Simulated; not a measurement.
# Stack of 1T-SiSe2 under 2H-TaSe2, upper layer turned by 180° in a perpendicular field

What dipole does a perpendicular field induce in the stack of 1T-SiSe2 under 2H-TaSe2, upper layer turned by 180°? A positive field points along +c.

Calculated with an electronic-structure code; plane-wave DFT, PBE-D3(BJ), built-in PAW.

**1. Set-up**

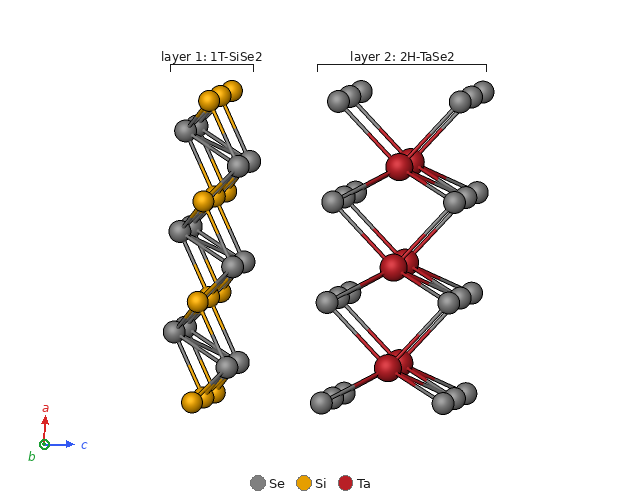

Start, viewed from the side, with the c axis across the page; selenium grey, silicon orange, tantalum red. 3×2×1 cells are drawn. Bonds to atoms that aren't drawn are left out. Some periodic images of atoms are drawn too.

The cell holds 6 atoms: 4 Se, 1 Si and 1 Ta. Its edges and angles: a = 3.490 Å, b = 3.490 Å, c = 48.376 Å, α = 90.0°, β = 90.0°, γ = 120.0°. Regions: layer 1: 1T-SiSe2, 3 atoms (2 Se and 1 Si); layer 2: 2H-TaSe2, 3 atoms (2 Se and 1 Ta). Vacuum lies along c.

**2. Relaxation**

The starting cell is a guess, so the in-plane lattice and the atoms are relaxed first, with the slab cut off from its images along the normal.

The input, input.yaml:

```yaml
crystal:
  lattice:
    - [3.49, 0.0, 0.0]
    - [-1.745, 3.0224286592, 0.0]
    - [0.0, 0.0, 48.3757369549]
  atoms:
    - { symbol: Se, position: [0.6666666667, 0.3333333333, 0.4103296663] }
    - { symbol: Si, position: [0.0, 0.0, 0.4290172346] }
    - { symbol: Se, position: [0.3333333333, 0.6666666667, 0.4477048029] }
    - { symbol: Se, position: [0.0, 0.0, 0.511786514] }
    - { symbol: Ta, position: [0.3333333333, 0.6666666667, 0.5507284239], spin: 1.0 }
    - { symbol: Se, position: [0.0, 0.0, 0.5896703337] }
  periodic: [true, true, false]
magnetization:
  spin_polarized: true
kpoints:
  mp_grid: { grid: [12, 12, 1] }
hamiltonian:
  xc: pbe
  dispersion: d3bj
scf:
  occupations: { method: fermi_dirac, width: 0.05 }
  convergence: { dr2_threshold: 1.0e-09 }
relax:
  f_tol: 0.004
  max_steps: 90
  cell: {}
output:
  write_potential: true
  write_density: true
  volumetric_format: npy
```

The run is started by

```
$ dft run input.yaml --threads 4 --pin off --max-ram 6144MiB --backend cpu --events-out ev --progress --plain --runs-dir out
```

Numbers of over 12 decimals in the logs are rounded to 6 here.

Output:

```text
Warning: relax.cell: scf.convergence.dr2_threshold = 1e-9 eV is looser than the 1.72026658636e-10 eV advised for a relaxation that steers and ends on the stress (1e-10 eV for each atom of the cell: 6, times the square of relax.cell.stress_2d_tol = 0.05 N/m over 18.7 Å (the atoms' height at the walk's start and 5 Å past either face), 2.677e-2 GPa, over a crystal's default 0.05). What an SCF threshold leaves in a stress goes as its square root, and in the free energy as the threshold itself, and one threshold admits the most on a small cell: [figures from the program's tests cut] Set scf.convergence.dr2_threshold to 1.72026658636e-10 eV or tighter. [rest of the remark cut]
Engine: dft, x86_64-unknown-linux-gnu
Pseudopotentials: kind: paw
Pseudopotential: Se, paw, valence charge 16, recommended cutoff 420 eV (normal), Se.paw
Pseudopotential: Si, paw, valence charge 4, recommended cutoff 420 eV (normal), Si.paw
Pseudopotential: Ta, paw, valence charge 13, recommended cutoff 420 eV (normal), Ta.paw
Functional definition: PBE
  parameter kappa = 0.804
  parameter beta = 0.066725
  exchange = pbe_x(kappa = kappa, mu = beta*pi^2/3)
  correlation = pbe_c(beta = beta)
Crystal: 6 atoms, lattice volume = 510.281 Å³
Basis set: ecut = 420 eV, 9911 PW (Γ), exchange–correlation on 48×48×648 points (8 copies of the dense FFT grid, shifted against one another)
Bands: 50, of which v1, the nominal top of the filled ones, is band 41 counted from 1 (40 counted from 0)
Symmetry: 6 space group operations
Space group: P3m1 (ITA 156), of the structure as read, at distance tolerance 8.0e-5 Å
Magnetic group: BNS 156.49 (UNI 1279), of the structure as read, at distance tolerance 8.0e-5 Å
k-points: 19 of 144 (time reversal used)
Non-local potential: Se, projectors of the file, l = 0: 2, l = 1: 2, l = 2: 3, l = 3: 1
Non-local potential: Si, projectors of the file, l = 0: 2, l = 1: 2, l = 2: 2
Non-local potential: Ta, projectors of the file, l = 0: 3, l = 1: 2, l = 2: 2, l = 3: 1
PAW form: soft (Blöchl's): semilocal exchange-correlation on the pseudo side does not see the compensation charge
PAW one-centre angular grid: Se, 590 points (default); XC on 64 Gauss nodes
PAW one-centre angular grid: Si, 110 points (default); XC on 64 Gauss nodes
PAW one-centre angular grid: Ta, 590 points (default); XC on 64 Gauss nodes
Starting moments: Σ|m| = 1 μB on 1 of 6 sites
Initial wavefunctions: pseudopotential atomic-orbital guess
Functional: x = pbe(κ = 0.804, μ = 0.219515), c = pbe(β = 0.066725)
iter 1 solved again at ethr=3.04e-3 eV; its pass at ethr=3.10e-3 eV (dr2=2.46e0 eV) is discarded
SCF iter   1: F=—  HF=-32446.059612 eV  |F-HF|=—  |Δ(HF+E_count)|=         —  Δρ=1.04e-2 (↑1.04e-2 ↓9.49e-3)  dr2=2.47e0  dr2_m=2.51e-2  M=0.686 μB ∫|m|=0.821 μB  β_m=0.30  ethr=3.04e-3  ⟨swp⟩=1.9  Hψ=14579  notcnv=0
Mixer restart at iter 1: flushing history
preconditioner: auto → LDOS  [metal: Δε(μ)=0.005 eV  Ē_g=9.808 eV  σ=0.050 eV  W_gap=0.02  n_scr=30 (ndim 8)  ℏωp=9.4 eV  f_vac=0.741  D(μ)=1.86/eV (n_scr^D=12)]
spin=Collinear: LDOS preconditioning applied to the charge; magnetization (m = ρ↑ − ρ↓) channel mixes plain (no charge-response kernel on spin).
SCF iter   2: F=—  HF=-32445.587830 eV  |F-HF|=—  |Δ(HF+E_count)|=   4.72e-1  Δρ=6.87e-3 (↑6.87e-3 ↓6.22e-3)  dr2=8.28e-1  dr2_m=1.32e-2  M=0.686 μB ∫|m|=0.798 μB  β_m=0.47  ethr=3.04e-3  ⟨swp⟩=4.1  Hψ=3219  notcnv=0  defer=6
SCF iter   3: F=—  HF=-32445.410812 eV  |F-HF|=—  |Δ(HF+E_count)|=   1.77e-1  Δρ=2.15e-3 (↑2.15e-3 ↓2.06e-3)  dr2=8.50e-2  dr2_m=2.29e-3  M=0.669 μB ∫|m|=0.744 μB  β_m=0.50  ethr=1.02e-3  ⟨swp⟩=3.7  Hψ=3724  notcnv=0  defer=66
SCF iter   4: F=—  HF=-32445.414808 eV  |F-HF|=—  |Δ(HF+E_count)|=         —  Δρ=1.05e-3 (↑1.05e-3 ↓9.47e-4)  dr2=1.58e-2  dr2_m=2.81e-3  M=0.587 μB ∫|m|=0.635 μB  β_m=0.50  ethr=1.05e-4  ⟨swp⟩=3.7  Hψ=3662  notcnv=0  defer=96
SCF iter   5: F=—  HF=-32445.415331 eV  |F-HF|=—  |Δ(HF+E_count)|=   5.23e-4  Δρ=5.43e-4 (↑5.43e-4 ↓5.34e-4)  dr2=3.92e-3  dr2_m=9.98e-4  M=0.573 μB ∫|m|=0.615 μB  β_m=0.52  ethr=1.95e-5  ⟨swp⟩=3.3  Hψ=3516  notcnv=0  defer=96
SCF iter   6: F=—  HF=-32445.415557 eV  |F-HF|=—  |Δ(HF+E_count)|=   2.26e-4  Δρ=4.05e-4 (↑4.05e-4 ↓3.71e-4)  dr2=5.13e-4  dr2_m=6.02e-4  M=0.559 μB ∫|m|=0.598 μB  β_m=0.70  ethr=4.84e-6  ⟨swp⟩=3.5  Hψ=3322  notcnv=0  defer=96
SCF iter   7: F=—  HF=-32445.416168 eV  |F-HF|=—  |Δ(HF+E_count)|=   6.11e-4  Δρ=2.77e-4 (↑2.58e-4 ↓2.77e-4)  dr2=1.85e-4  dr2_m=2.94e-4  M=0.533 μB ∫|m|=0.567 μB  β_m=0.82  ethr=6.34e-7  ⟨swp⟩=3.7  Hψ=3483  notcnv=0  defer=96
SCF iter   8: F=—  HF=-32445.416598 eV  |F-HF|=—  |Δ(HF+E_count)|=   4.30e-4  Δρ=1.52e-4 (↑1.49e-4 ↓1.52e-4)  dr2=4.61e-5  dr2_m=1.01e-4  M=0.498 μB ∫|m|=0.528 μB  β_m=0.91  ethr=2.29e-7  ⟨swp⟩=3.6  Hψ=4444  notcnv=0  defer=96
SCF iter   9: F=—  HF=-32445.416963 eV  |F-HF|=—  |Δ(HF+E_count)|=   3.64e-4  Δρ=8.56e-5 (↑8.56e-5 ↓7.94e-5)  dr2=2.92e-5  dr2_m=2.78e-5  M=0.443 μB ∫|m|=0.469 μB  β_m=0.87  ethr=5.70e-8  ⟨swp⟩=4.2  Hψ=4404  notcnv=0  defer=96
SCF iter  10: F=—  HF=-32445.417141 eV  |F-HF|=—  |Δ(HF+E_count)|=   1.79e-4  Δρ=5.23e-5 (↑5.23e-5 ↓4.93e-5)  dr2=4.15e-6  dr2_m=1.16e-5  M=0.396 μB ∫|m|=0.419 μB  β_m=0.93  ethr=3.61e-8  ⟨swp⟩=4.2  Hψ=4483  notcnv=0  defer=96
SCF iter  11: F=—  HF=-32445.417273 eV  |F-HF|=—  |Δ(HF+E_count)|=   1.32e-4  Δρ=2.71e-5 (↑2.71e-5 ↓2.64e-5)  dr2=3.58e-6  dr2_m=3.05e-6  M=0.343 μB ∫|m|=0.365 μB  β_m=0.93  ethr=5.12e-9  ⟨swp⟩=5.2  Hψ=5250  notcnv=0  defer=96
SCF iter  12: F=—  HF=-32445.417310 eV  |F-HF|=—  |Δ(HF+E_count)|=   3.64e-5  Δρ=1.48e-5 (↑1.48e-5 ↓1.26e-5)  dr2=6.89e-6  dr2_m=5.06e-7  M=0.307 μB ∫|m|=0.328 μB  β_m=0.73  ethr=4.41e-9  ⟨swp⟩=4.4  Hψ=4748  notcnv=0  defer=96
SCF iter  13: F=—  HF=-32445.417312 eV  |F-HF|=—  |Δ(HF+E_count)|=   2.82e-6  Δρ=6.90e-6 (↑6.90e-6 ↓6.22e-6)  dr2=1.43e-6  dr2_m=1.34e-7  M=0.293 μB ∫|m|=0.312 μB  β_m=0.87  ethr=4.41e-9  ⟨swp⟩=4.0  Hψ=4337  notcnv=0  defer=96
SCF iter  14: F=—  HF=-32445.417312 eV  |F-HF|=—  |Δ(HF+E_count)|=   9.56e-8  Δρ=4.22e-6 (↑3.56e-6 ↓4.22e-6)  dr2=9.05e-7  dr2_m=2.95e-8  M=0.281 μB ∫|m|=0.300 μB  β_m=0.74  ethr=1.77e-9  ⟨swp⟩=4.5  Hψ=4584  notcnv=0  defer=96
SCF iter  15: F=—  HF=-32445.417312 eV  |F-HF|=—  |Δ(HF+E_count)|=   2.68e-8  Δρ=4.83e-6 (↑4.83e-6 ↓4.05e-6)  dr2=1.59e-6  dr2_m=6.95e-8  M=0.279 μB ∫|m|=0.298 μB  β_m=0.59  ethr=1.12e-9  ⟨swp⟩=3.1  Hψ=3183  notcnv=0  defer=96
[...]
relax step   8: F+E_penalty+E_count = -32449.87454218 eV  Δ(F+E_penalty+E_count) = -3.033e-5 eV  max|allowed force component| = 4.157e-4 eV/Å  Δτ_max = 0.0022 Å  P = +0.000 N/m  Ω = 498.800 Å³  energy of the carried Pulay correction = +3.801e-4 eV  fix = [c, alpha, beta]  reactions: c +0.000 N/m  (9 SCF iters, accepted)
Initial wavefunctions: pseudopotential atomic-orbital guess (no wavefunctions were taken with the density)
iter 1 solved again at ethr=7.38e-7 eV; its pass at ethr=3.10e-3 eV (dr2=5.98e-4 eV) is discarded
SCF iter   1: F=—  HF=-32449.874201 eV  |F-HF|=—  |Δ(HF+E_count)|=         —  Δρ=5.08e-6 (↑5.08e-6 ↓5.07e-6)  dr2=7.76e-8  dr2_m=1.98e-11  M=0.000 μB ∫|m|=0.000 μB  β_m=0.65  ethr=7.38e-7  ⟨swp⟩=6.4  Hψ=18392  notcnv=0
eigensolver tolerance schedule: the retry pair's looser diagonalisation over-reported the residual by 7698.23 of it (diagonalisation noise at an unbounded share of the residual, at the tolerance the schedule requests for it); recorded, not acted on — ethr = c·dr2/N_el stays at c = 1.0e-1
spin=Collinear: Resta preconditioning applied to the charge; magnetization (m = ρ↑ − ρ↓) channel mixes plain (no charge-response kernel on spin).
SCF iter   2: F=—  HF=-32449.874216 eV  |F-HF|=—  |Δ(HF+E_count)|=   1.50e-5  Δρ=2.18e-6 (↑2.17e-6 ↓2.18e-6)  dr2=5.46e-8  dr2_m=1.01e-11  M=0.000 μB ∫|m|=0.000 μB  β_m=0.45  ethr=9.59e-11  ⟨swp⟩=5.9  Hψ=6608  notcnv=0
SCF iter   3: F=—  HF=-32449.874216 eV  |F-HF|=—  |Δ(HF+E_count)|=   6.36e-9  Δρ=1.44e-6 (↑1.44e-6 ↓1.43e-6)  dr2=3.11e-8  dr2_m=9.48e-12  M=0.000 μB ∫|m|=0.000 μB  β_m=0.51  ethr=6.74e-11  ⟨swp⟩=2.9  Hψ=3765  notcnv=0
SCF iter   4: F=—  HF=-32449.874216 eV  |F-HF|=—  |Δ(HF+E_count)|=   1.63e-8  Δρ=8.41e-7 (↑8.41e-7 ↓8.41e-7)  dr2=1.65e-7  dr2_m=6.73e-12  M=0.000 μB ∫|m|=0.000 μB  β_m=0.36  ethr=3.84e-11  ⟨swp⟩=3.0  Hψ=2844  notcnv=0  recentre
SCF iter   5: F=—  HF=-32449.874216 eV  |F-HF|=—  |Δ(HF+E_count)|=   7.83e-9  Δρ=4.09e-7 (↑4.09e-7 ↓3.95e-7)  dr2=3.07e-9  dr2_m=5.58e-12  M=0.000 μB ∫|m|=0.000 μB  β_m=0.45  ethr=3.84e-11  ⟨swp⟩=3.0  Hψ=2734  notcnv=0
SCF iter   6: F=—  HF=-32449.874216 eV  |F-HF|=—  |Δ(HF+E_count)|=  8.04e-10  Δρ=1.03e-7 (↑1.03e-7 ↓9.39e-8)  dr2=8.36e-11  dr2_m=3.37e-12  M=0.000 μB ∫|m|=0.000 μB  β_m=0.48  ethr=3.78e-12  ⟨swp⟩=2.9  Hψ=2940  notcnv=0
SCF iter   7: F=-32449.874216 eV  HF=-32449.874216 eV  |F-HF|=1.16e-10  |Δ(HF+E_count)|=  1.16e-10  Δρ=5.24e-8 (↑5.24e-8 ↓3.63e-8)  dr2=1.14e-10  dr2_m=1.15e-12  M=0.000 μB ∫|m|=0.000 μB  ethr=1.00e-12  ⟨swp⟩=13.0  Hψ=13076  notcnv=0
the starting moments were not kept: the SCF closed with an absolute magnetisation of 9.6e-6 μB, where they sum to 1 μB in size (1 site). That is at most 0.1 of that sum. Measured as dr2_m measures the in/out step, that magnetisation stands 1.1e-11 eV from none, at or under the dr2_threshold of 1.0e-9 eV: it is no larger than a step whose dr2_m would equal this threshold.
SCF 9 converged in 7 iterations: F = -32449.874216 eV  dr2 = 1.14e-10
relax step   9: F+E_penalty+E_count = -32449.87421576 eV  Δ(F+E_penalty+E_count) = +3.264e-4 eV  max|allowed force component| = 4.922e-4 eV/Å  Δτ_max = 0.0000 Å  P = -0.004 N/m  Ω = 498.800 Å³  fix = [c, alpha, beta]  reactions: c -0.000 N/m  stress off target by 3.88e-3 N/m on what of the cell is left free  SCF on the basis re-selected at this cell (its energy is not comparable with the rows above)  (7 SCF iters)
basis re-selected at this cell: Δ(F+E_penalty+E_count) = +3.264e-4 eV, ΔP = -0.004 N/m vs the last step (what re-selecting the basis moved, of the pressure what is left beyond the Pulay correction that the steps carried, after the strain that the cell walked since its last selection, with what the two solves' SCF thresholds leave and, on support functions, any second-order correction that the steps lacked; it is no m [...]
WARN: The output density's exchange-correlation potential varies sharply where the density is thin. Do not read a vacuum level from v_tot or v_xc, or from such a field of the output density. On a cell that repeats whose density bears no net charge and no dipole along the vacuum's axis use v_es (v_loc + v_h of the components); under efield.dipole_correction with no amplitude use v_es + v_field, which holds any externa [...]
SCF converged after 7 iterations
Magnetization: 0.0000 μB (40.5000 up, 40.5000 down)
Absolute magnetization: 0.0000 μB (∫|ρ↑−ρ↓|, with the PAW one-centre terms)
Spin contamination: 0.0000 ħ² per cell (⟨S²⟩ above its minimum at these occupations)
Per-site moments (μB) at R_I (Å): [(-2.0154459748363708e-8, 1.014054), (-1.3508477350017776e-8, 1.014054), (-3.0860334201254585e-8, 1.014487), (2.6019091882303057e-8, 1.071377), (4.5739524321122895e-6, 1.071377), (1.122152629135232e-7, 1.075824)]
Free energy (F): -32449.874216 eV
Harris-Foulkes:  -32449.874216 eV  (|F-HF|=1.16e-10)
Internal energy: -32449.854856 eV  (E = F + TS)
E sigma→0 (E₀):  -32449.864536 eV
Entropy (-TS):   -0.019360 eV (-3.227 meV/atom)
Fermi energy:    -5.388038 eV
--- Per-component energies (eV) ---
  E_band       = -2850.657131
  E_kinetic    = 885.491259
  E_local      = -482551.806728  (includes V_loc(G=0)·N_el)
  E_nonlocal   = -2345.187050
  E_hartree    = 240523.274015
  E_xc         = -692.944884
  E_vxc        = -646.913613  (∫ρ·V_xc dr)
  E_paw        = -16553.801908  (= ΣΔE_a)
  E_vpaw       = 761.212447  (= ΣTr[D̂ρ^β])
  E_aug_tail   = -0.002223  (compensation charges beyond the density's cutoff)
  E_ewald      = 228287.235411
  E_disp       = -2.112747  (pairwise vdW)
  E_smearing   = -0.019360  (= −TS)
  E_closure    = 0.000000  (closes the sum)
  Σ components = -32449.874216   (vs F -32449.874216, Δ=0.00e0)
--- Forces (eV/Å), atoms counted from 1 ---
  atom   1  Se     0.00000000    -0.00000000     0.00012837
  atom   2  Si    -0.00000000    -0.00000000     0.00025895
  atom   3  Se     0.00000000     0.00000000     0.00011984
  atom   4  Se     0.00000000     0.00000000    -0.00049210
  atom   5  Ta     0.00000000     0.00000000    -0.00024563
  atom   6  Se     0.00000000     0.00000000     0.00023097
  max |Σ_I F_I| component: 4.09e-7 eV/Å
--- 2D stress c σ (N/m, compression-positive) ---
       -0.003881      -0.000000      -0.000000
       -0.000000      -0.003881      -0.000000
       -0.000000      -0.000000      -0.000000
  P = ½ c Tr σ = -0.0039 N/m
--- Band table (eV; the first three rows and the last of 38) ---
  k-point 0 ↑: bands = [... 37 lower, -6.0377, -5.8698, -5.8698, -4.6199, -2.8778, -2.1739, -2.1739, -2.0769, ... 5 higher]
  k-point 1 ↑: bands = [... 37 lower, -6.2964, -6.0449, -5.5970, -4.6713, -2.5776, -2.3375, -2.1678, -2.1672, ... 5 higher]
  k-point 2 ↑: bands = [... 37 lower, -6.7797, -6.1592, -5.5758, -4.9887, -2.8211, -2.5973, -2.3570, -2.3343, ... 5 higher]
  k-point 18 ↓: bands = [... 37 lower, -7.1838, -6.9891, -6.9171, -4.7143, -3.5832, -3.2143, -1.8192, -1.2182, ... 5 higher]
  the weakly bound empty levels are not read free of the cell's end (no_gap_told)
--- Relaxed structure (8 steps of the walk, 8 accepted, 1 SCFs on fresh bases) ---
  F+E_penalty+E_count = -32449.87421576 eV   max|allowed force component| = 4.922e-4 eV/Å   (the final SCF, on the basis selected at the relaxed cell)
  cell:  # Å, volume = 498.8003 Å³
    - [3.450518, -1.4611440044270845e-18, 0]
    - [-1.725259, 2.988236, 0]
    - [0, 0, 48.3757369549]
  atoms:
    - { symbol: Se, position: [0.666667, 0.333333, 0.396640] }
    - { symbol: Si, position: [-1.6340823481861134e-17, -1.850371707924006e-17, 0.426415] }
    - { symbol: Se, position: [0.333333, 0.666667, 0.456226] }
    - { symbol: Se, position: [-1.6128237031249713e-18, -1.850371707924006e-17, 0.518754] }
    - { symbol: Ta, position: [0.333333, 0.666667, 0.553203] }
    - { symbol: Se, position: [-1.4909175436323033e-17, -1.850371707924006e-17, 0.587998] }
```

The job ended after 3.8 min (4 threads of Intel Xeon Platinum 8375C at 2.90GHz (Ice Lake), shared host; peak memory 1.5 GiB; 15 min of CPU time).

Step by step:

```csv
step,energy less that of the first step (eV),largest force component (eV/Å),volume (Å³)
1,0.0000,7.1576,510.28
2,-2.7837,4.4395,514.23
3,-4.1329,1.9639,509.67
4,-4.4424,0.1963,495.44
5,-4.4470,0.2821,500.15
6,-4.4571,0.0128,498.76
7,-4.4572,0.0182,498.93
8,-4.4572,0.0004,498.80
9*,-4.4569,0.0005,498.80
```

Relaxation steps marked * repeat the geometry before them on a plane-wave basis chosen anew for their cell, so energy and pressure can jump there.

The run keeps the 6 symmetry operations that it works with, so distortions that break them were not tested.

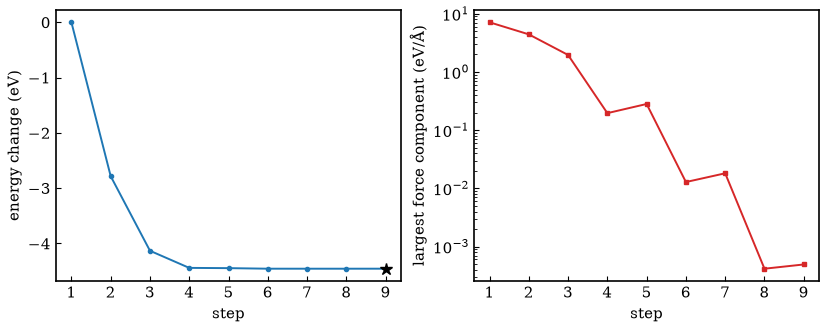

Energy and largest force along the relaxation. Stars mark steps on a basis chosen anew.

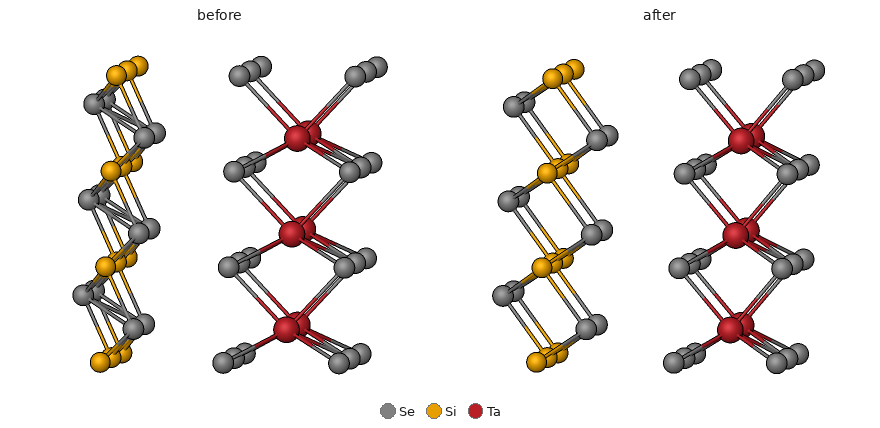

Before and after, at one scale. Bonds to atoms that aren't drawn are left out.

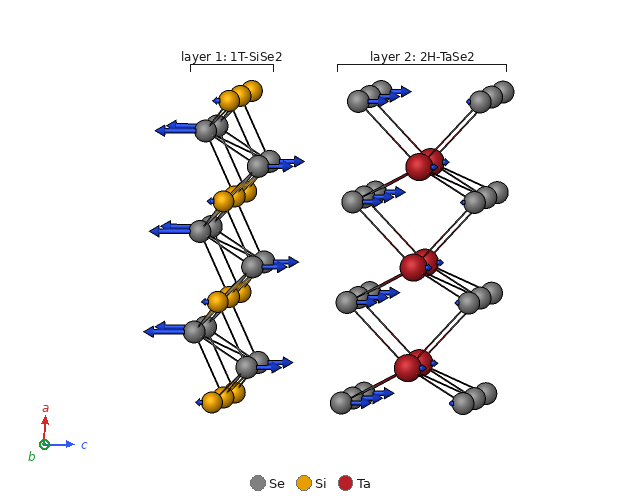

Displacements in the relaxation, exaggerated, measured against the changing cell; the longest in the cell stands for 0.66 Å. Bonds to atoms that aren't drawn are left out. 3×2×1 cells are drawn. Some periodic images of atoms are drawn too.

```
cell as run  before  after  change
      a (Å)   3.490  3.451  -1.1 %
      b (Å)   3.490  3.451  -1.1 %
```

The atoms that moved most (Å, along periodic axes as changes of fractional coordinates times the final cell, across vacuum about the mean position):

```csv
atom,dx,dy,dz,length
Se1,0.000,0.000,-0.662,0.662
Se3,0.000,0.000,0.412,0.412
Se4,0.000,0.000,0.337,0.337
Si2,0.000,0.000,-0.126,0.126
Ta5,0.000,0.000,0.120,0.120
Se6,0.000,0.000,-0.081,0.081
```

Final coordinates:

```xyz
6
Lattice="3.4505 0.0000 0.0000 -1.7253 2.9882 0.0000 0.0000 0.0000 48.3757" Properties=species:S:1:pos:R:3
Se    1.7253    0.9961   19.1878
Si    0.0000    0.0000   20.6281
Se    0.0000    1.9922   22.0703
Se    0.0000    0.0000   25.0951
Ta    0.0000    1.9922   26.7616
Se    0.0000    0.0000   28.4448
```

Numbers from this step:

| Quantity | Value |
| --- | --- |
| energy at zero smearing | -32449.8645 eV |

The lattice constant a goes from 3.490 to 3.451 Å.

[end of part 1 of 3]

[Logs are printed without paths, hosts, clocks, repeated set-up lines and the standing remarks that a program may print on its own settings, such as how far it seeks lower states.]

[Hosts, paths, dates, database ids (printed as entryN), source tags and the programs' standing remarks are cut or masked in the printed files.]

[Maps of the electrostatic potential energy from the program leave out the sawtooth potential of an applied field or a dipole correction, so their vacuum need not be flat; planar profiles and work functions include it.]
